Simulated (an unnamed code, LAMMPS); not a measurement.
# Ca2+ triflate in trimethyl phosphate and a fluorinated ether (TTE) and ethyl methyl carbonate at 300 K (133 atoms): cheaper and dearer calculations compared, part 2 of 4

Aim: see how far forces, energy, pressure and gap of Ca2+ triflate in trimethyl phosphate and a fluorinated ether (TTE) and ethyl methyl carbonate at 300 K (133 atoms) move when the settings change, and what each change costs. A setting counts as converged where the r.m.s. difference of forces stays under 1 % of the r.m.s. force.

unnamed code; Kohn-Sham DFT, PBE+D3(BJ), PAW (set soft_2), plane waves.

The cell: 26 F, 25 C, 33 O, 38 H, 2 P, 6 S and 3 Ca. The network of contacts between molecules at the start is that of the classical potential that made the cell. The density was typed from a rule of thumb and may lie off the real one at this temperature. Sampling is at Γ alone, for a cell whose shortest periodic width is 12 Å.

So far. Step 4 (Accuracy high): Forces differ from the reference by 0.005 meV/Å r.m.s., 5.0e-4 % of their size, well within a tolerance of 1 %.

## Step 5: Charge -1 (smearing 0.025 eV, spin polarised)

One electron is added with the atoms held, which probes the frontier levels; spin is allowed. Besides, the occupations change to fermi-dirac smearing of 0.025 eV.

Contents of input.yaml:

```yaml
crystal:
  lattice:
    - [12.1609, 0.0, 0.0]
    - [0.0, 12.1609, 0.0]
    - [0.0, 0.0, 12.1609]
  atoms:
    [... the 133 atom lines of step 3 ...]
total_charge: -1
kpoints:
  mp_grid: { grid: [1, 1, 1] }
hamiltonian:
  xc: pbe
  dispersion: d3bj
scf:
  occupations: { method: fermi_dirac, width: 0.025 }
  lower_state_search: "off"
output:
  forces: true
  stress: true
  populations: true
  dos:
    method: { smearing: { sigma: 0.15 } }
    de: 0.1
    projected: { site_lists: { C: [C], Ca: [Ca], F: [F], H: [H], O: [O] } }
  eigenvalues: true
  write_density: true
  write_potential: true
  volumetric_format: npy
magnetization:
  spin_polarized: true
```

Launch:

```
dft run input.yaml --threads 4 --pin off --max-ram 8192MiB --backend cpu --events-out ev --progress --plain --runs-dir out
```

Numbers of over 12 decimals in the logs are rounded to 6 here.

Output:

```text
[...]
Crystal: 133 atoms, lattice volume = 1798.445 Å³
Basis set: ecut = 420 eV, 35033 PW (Γ), exchange–correlation on 180×180×180 points (8 copies of the dense FFT grid, shifted against one another)
Bands: 431, of which v1, the nominal top of the filled ones, is band 298 counted from 1 (297 counted from 0)
Symmetry: 1 space group operations
[...]
k-points: 1
[...]
SCF iter   1: F=—  HF=-59133.639797 eV  |F-HF|=—  |Δ(HF+E_count)|=         —  Δρ=1.30e-1 (↑1.30e-1 ↓1.30e-1)  dr2=3.12e3  dr2_m=0.00e0  M=0.000 μB ∫|m|=0.000 μB  β_m=0.30  ethr=3.10e-3  ⟨swp⟩=12.0  Hψ=3128  notcnv=0  defer=78
[...]
SCF iter   2: F=—  HF=-59046.857389 eV  |F-HF|=—  |Δ(HF+E_count)|=    8.68e1  Δρ=5.04e-2 (↑5.04e-2 ↓5.04e-2)  dr2=1.73e2  dr2_m=0.00e0  M=0.000 μB ∫|m|=0.000 μB  β_m=0.29  ethr=3.10e-3  ⟨swp⟩=4.0  Hψ=1078  notcnv=0  defer=112
[...]
spin=Collinear: Resta preconditioning applied to the charge; magnetization (m = ρ↑ − ρ↓) channel mixes plain (no charge-response kernel on spin).
SCF iter   3: F=—  HF=-59004.770753 eV  |F-HF|=—  |Δ(HF+E_count)|=    4.21e1  Δρ=2.93e-2 (↑2.93e-2 ↓2.93e-2)  dr2=5.88e1  dr2_m=0.00e0  M=0.000 μB ∫|m|=0.000 μB  β_m=0.47  ethr=3.10e-3  ⟨swp⟩=3.0  Hψ=805  notcnv=0  defer=124
SCF iter   4: F=—  HF=-58983.568883 eV  |F-HF|=—  |Δ(HF+E_count)|=    2.12e1  Δρ=1.17e-2 (↑1.17e-2 ↓1.17e-2)  dr2=1.34e1  dr2_m=0.00e0  M=0.000 μB ∫|m|=0.000 μB  β_m=0.49  ethr=3.10e-3  ⟨swp⟩=5.0  Hψ=811  notcnv=0  defer=126
[...]
SCF iter  19: F=-58979.602502 eV  HF=-58979.602502 eV  |F-HF|=3.94e-8  |Δ(HF+E_count)|=   8.96e-8  Δρ=1.07e-6 (↑1.07e-6 ↓5.25e-7)  dr2=7.54e-8  dr2_m=3.46e-9  M=0.464 μB ∫|m|=0.509 μB  β_m=0.56  ethr=1.68e-11  ⟨swp⟩=37.0  Hψ=10722  notcnv=0
SCF iter  20: F=-58979.602502 eV  HF=-58979.602502 eV  |F-HF|=3.46e-9  |Δ(HF+E_count)|=   8.92e-9  Δρ=2.38e-7 (↑2.38e-7 ↓2.36e-7)  dr2=6.32e-9  dr2_m=4.26e-11  M=0.464 μB ∫|m|=0.509 μB  ethr=1.27e-11  ⟨swp⟩=7.0  Hψ=4617  notcnv=0
SCF 1 converged in 20 iterations: F = -58979.602502 eV  dr2 = 6.32e-9
[...]
SCF converged after 20 iterations
Magnetization: 0.4642 μB (297.7321 up, 297.2679 down)
Absolute magnetization: 0.5113 μB (∫|ρ↑−ρ↓|, with the PAW one-centre terms)
[...]
Per-site moments (μB) at R_I (Å): [(5.8274920533144575e-5, 0.581165), (5.6594470433889815e-5, 0.433213), (-3.595192910743531e-5, 0.561525), (-0.000108256, 0.562492), (6.368675823759744e-5, 0.562492), [...]
Free energy (F): -58979.602502 eV
[...]
Internal energy: -58979.570203 eV  (E = F + TS)
E sigma→0 (E₀):  -58979.586353 eV
Entropy (-TS):   -0.032299 eV (-0.243 meV/atom)
Fermi energy:    4.906557 eV
[...]
Σ components = -58979.602502   (vs F -58979.602502, Δ=0.00e0)
--- Forces (eV/Å), atoms counted from 1 ---
  atom   1  F     -0.09078007    -0.44678940    -1.21339720
  atom   2  C      1.37870554     1.97969211     0.92595825
  atom   3  F      0.35597680    -0.08194644    -0.12839616
  atom   4  C      2.04118118     1.09266378    -0.55749411
[...]
atom 133  Ca     0.14165721     0.41307275     0.29746142
  max |Σ_I F_I| component: 3.31e-5 eV/Å
--- Stress (GPa, compression-positive) ---
        1.328873       0.182782       0.139994
        0.182782       0.647263      -0.579974
        0.139994      -0.579974       1.167291
  P = ⅓ Tr σ = 1.0478 GPa (10.478 kbar)
--- Band table (eV) ---
[...]
--- Löwdin populations: 133 sites ---
  site symbol       q [e]    m [muB]
     0      F      7.2617     0.0001
     1      C      3.5450     0.0001
     2      F      7.2287    -0.0001
[...]
132     Ca      8.2741    -0.0007
  spilling = 0.014681 (of n_electrons = 595.000000)
```

Run time: 2.2 min. Hardware: 4 threads of Arm Neoverse V1, shared host; peak memory 4.2 GiB.

The program notes that spin was on with no starting moments.

Keys that differ from the reference: magnetization.spin_polarized = true, scf.lower_state_search = "off", scf.occupations.method = "fermi_dirac", scf.occupations.width = 0.025 and total_charge = -1.

Forces differ from the reference by 133 meV/Å r.m.s., 14 % of their size. It took 2.2 min and 20 cycles; the reference's time can't be set against it, since the two runs asked for unlike analyses. The charged cell sits on a uniform background, and 2 levels, counted over both spins, are partly filled, with a moment of 0.46 μB; smearing, self-interaction or a start without moments can each leave the charge so.

The run gave:

```yaml
free_energy: -58979.6025 eV
free_energy_per_atom: -443.4557 eV/atom
scf_cycles: 20
pressure: 1.048 GPa
r_m_s_force_component: 0.9643 eV/Å
longest_force: 3.62 eV/Å
fermi_energy: 4.907 eV
levels_partly_filled_by_over_2_per_cent: 2
total_moment: 0.4642 μB
absolute_moment: 0.5113 μB
spilling_of_the_projection: 0.01468
```

Length of the force by element and coordination:

| element | coordination | atoms | mean length of the force (eV/Å) | spread | least | most |
| --- | --- | --- | --- | --- | --- | --- |
| C | all | 25 | 2.08 | 0.761 | 0.643 | 3.59 |
| C | 3 | 2 | 0.964 | 0.320 | 0.643 | 1.28 |
| C | 4 | 23 | 2.18 | 0.708 | 1.13 | 3.59 |
| Ca | all | 3 | 0.755 | 0.160 | 0.528 | 0.878 |
| F | all | 26 | 1.10 | 0.416 | 0.371 | 2.11 |
| F | 1 | 25 | 1.12 | 0.419 | 0.371 | 2.11 |
| F | 2 | 1 | 0.768 | 0 | 0.768 | 0.768 |
| H | all | 38 | 1.07 | 0.608 | 0.326 | 3.05 |
| O | all | 33 | 1.54 | 0.783 | 0.244 | 3.42 |
| O | 1 | 5 | 1.37 | 0.521 | 0.491 | 2.01 |
| O | 2 | 28 | 1.58 | 0.817 | 0.244 | 3.42 |
| P | all | 2 | 1.26 | 0.142 | 1.12 | 1.40 |
| S | all | 6 | 2.78 | 0.772 | 1.37 | 3.62 |

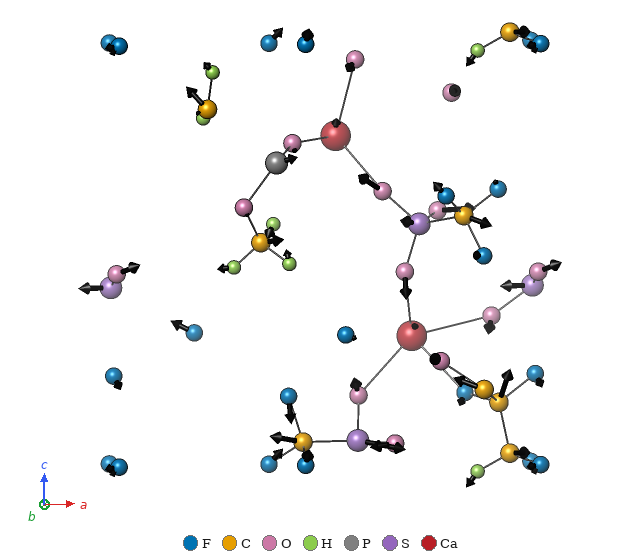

Forces as arrows; the longest in the cell is 3.62 eV/Å. Drawn is a slice 4 Å thick, seen along the normal of the ac plane. Bonds to atoms that aren't drawn are left out.

Löwdin charges by element and coordination (they lack the spilled electrons, 0.066 e an atom on average):

| element | coordination | atoms | mean charge (e) | spread | least | most |
| --- | --- | --- | --- | --- | --- | --- |
| C | all | 25 | 0.178 | 0.442 | -0.483 | 0.744 |
| C | 3 | 2 | 0.675 | 0.0275 | 0.647 | 0.703 |
| C | 4 | 23 | 0.135 | 0.435 | -0.483 | 0.744 |
| Ca | all | 3 | 1.71 | 0.0156 | 1.69 | 1.73 |
| F | all | 26 | -0.225 | 0.0206 | -0.272 | -0.190 |
| F | 1 | 25 | -0.223 | 0.0187 | -0.262 | -0.190 |
| F | 2 | 1 | -0.272 | 0 | -0.272 | -0.272 |
| H | all | 38 | 0.201 | 0.0219 | 0.166 | 0.242 |
| O | all | 33 | -0.661 | 0.204 | -0.868 | -0.264 |
| O | 1 | 5 | -0.692 | 0.128 | -0.767 | -0.436 |
| O | 2 | 28 | -0.655 | 0.214 | -0.868 | -0.264 |
| P | all | 2 | 2.13 | 0.0215 | 2.10 | 2.15 |
| S | all | 6 | 2.32 | 0.022 | 2.29 | 2.36 |

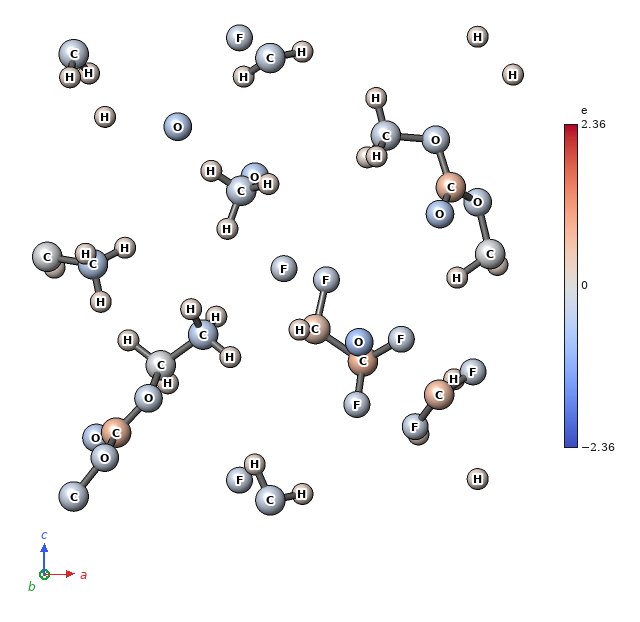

Atoms coloured by Löwdin charge. Drawn is a slice 4 Å thick, seen along the normal of the ac plane. Bonds to atoms that aren't drawn are left out.

Magnetic moments by element and coordination:

| element | coordination | atoms | mean moment (μB) | spread | least | most |
| --- | --- | --- | --- | --- | --- | --- |
| C | all | 25 | 0.003 | 0.0126 | -1.0e-4 | 0.0647 |
| C | 3 | 2 | 0.0324 | 0.0323 | 1.0e-4 | 0.0647 |
| C | 4 | 23 | 4.0e-4 | 5.0e-4 | -1.0e-4 | 0.0025 |
| Ca | all | 3 | 0.0042 | 0.0057 | 1.0e-4 | 0.0122 |
| F | all | 26 | 1.0e-4 | 1.0e-4 | -1.0e-4 | 5.0e-4 |
| F | 1 | 25 | 1.0e-4 | 1.0e-4 | -1.0e-4 | 5.0e-4 |
| F | 2 | 1 | -1.0e-4 | 0 | -1.0e-4 | -1.0e-4 |
| H | all | 38 | 1.0e-4 | 1.0e-4 | -1.0e-4 | 3.0e-4 |
| O | all | 33 | 0.0011 | 0.0031 | -2.0e-4 | 0.0148 |
| O | 1 | 5 | 1.0e-4 | 1.0e-4 | 0 | 4.0e-4 |
| O | 2 | 28 | 0.0013 | 0.0033 | -2.0e-4 | 0.0148 |
| P | all | 2 | 6.0e-4 | 1.0e-4 | 5.0e-4 | 7.0e-4 |
| S | all | 6 | 2.0e-4 | 2.0e-4 | 0 | 6.0e-4 |

States in the cell by windows of 1 eV, zero at the Fermi level; the larger projections on atomic orbitals stand beside the total:

| from (eV) | to (eV) | total up | total down | O p | F p | C p | H s |
| --- | --- | --- | --- | --- | --- | --- | --- |
| -10 | -9 | 28.9 | 29.0 | 9.9 | 33.9 | 8.3 | 3.4 |
| -9 | -8 | 27.3 | 27.1 | 15.7 | 28.6 | 5.4 | 2.8 |
| -8 | -7 | 26.7 | 26.9 | 33.0 | 4.7 | 7.4 | 4.6 |
| -7 | -6 | 23.8 | 23.7 | 35.2 | 2.7 | 4.0 | 3.4 |
| -6 | -5 | 8.4 | 8.6 | 15.4 | 0.1 | 0.6 | 0.7 |
| -5 | -1 | 0.0 | 0.0 | 0.0 | 0.0 | 0.0 | 0.0 |
| -1 | 0 | 0.9 | 0.6 | 0.2 | 0.1 | 0.4 | 0.2 |
| 0 | 1 | 18.1 | 18.4 | 3.8 | 2.5 | 8.9 | 2.0 |
| 1 | 2 | 23.7 | 23.7 | 3.4 | 2.6 | 8.2 | 3.4 |
| 2 | 3 | 21.0 | 21.1 | 2.9 | 1.3 | 5.9 | 4.7 |
| 3 | 4 | 23.7 | 23.7 | 3.5 | 1.4 | 7.6 | 5.7 |
| 4 | 5 | 25.9 | 25.9 | 3.4 | 2.3 | 8.6 | 5.3 |

Between -26 and -10 eV lie 285 more states.

The stored curve holds about 517 of the 595 electrons; the rest, give or take the few that broadening carries across the Fermi level, lie in deeper levels below its range.

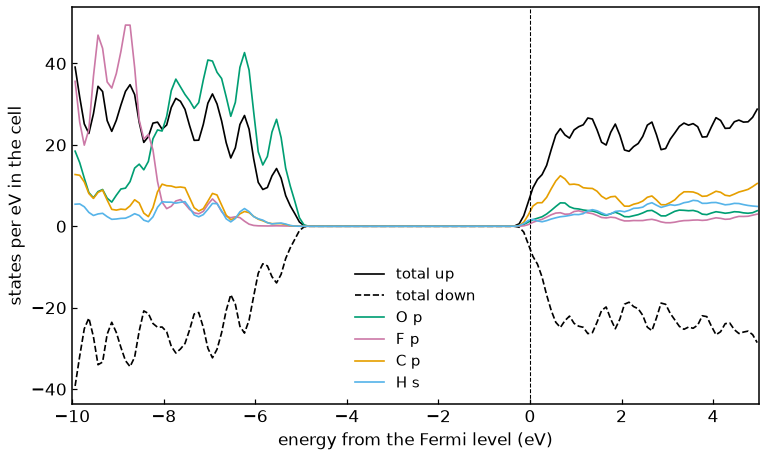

Total and projected density of states, with the broadening of the input. Down spins are drawn downwards.

Not all projections were asked for or kept, so they needn't add up to the total.

The levels nearest the highest filled one (over half full), pooled over k-points and spins:

| level less the highest filled one (eV) | occupation |
| --- | --- |
| -5.44 | 1 |
| -5.39 | 1 |
| -5.37 | 1 |
| -5.19 | 1 |
| -5.19 | 1 |
| 0 | 0.717 |
| 0.0492 | 0.262 |
| 0.131 | 0.013 |
| 0.150 | 0.006 |
| 0.180 | 0.002 |
| 0.291 | 0 |
| 0.294 | 0 |

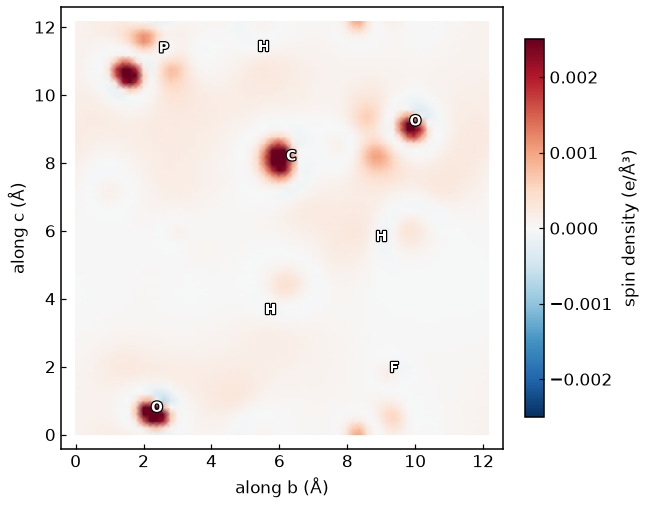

Spin density in the bc plane at fractional x = 0.406, with atoms of C and O and H and P and F within 0.2 Å of it.

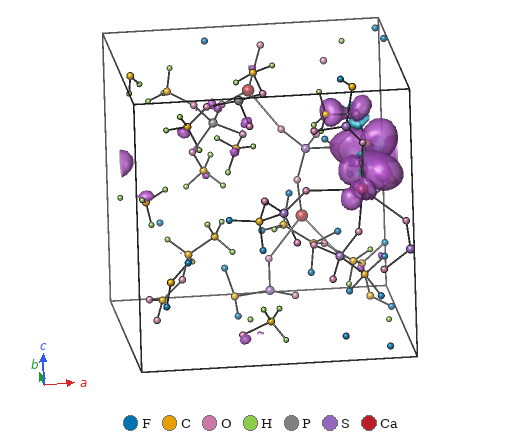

Surfaces of spin density = ±0.0037 e/Å³, which hold about 50 % of the integral of its size. The two colours are the two signs. Bonds to atoms that aren't drawn are left out.

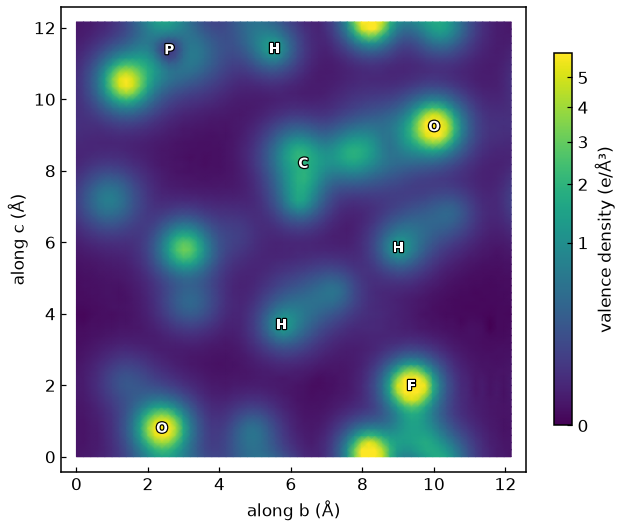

Valence density in the bc plane at fractional x = 0.406, with atoms of C and O and H and P and F within 0.2 Å of it. It is the smooth field of the valence electrons, not physical close to the nuclei. The colour scale is stretched toward low values.

(Continued in part 3 of 4.)

[Logs are printed without paths, hosts, clocks, repeated set-up lines and the standing remarks that a program may print on its own settings, such as how far it seeks lower states.]

[Hosts, paths, dates, database ids (printed as entryN), source tags and the programs' standing remarks are cut or masked in the printed files.]
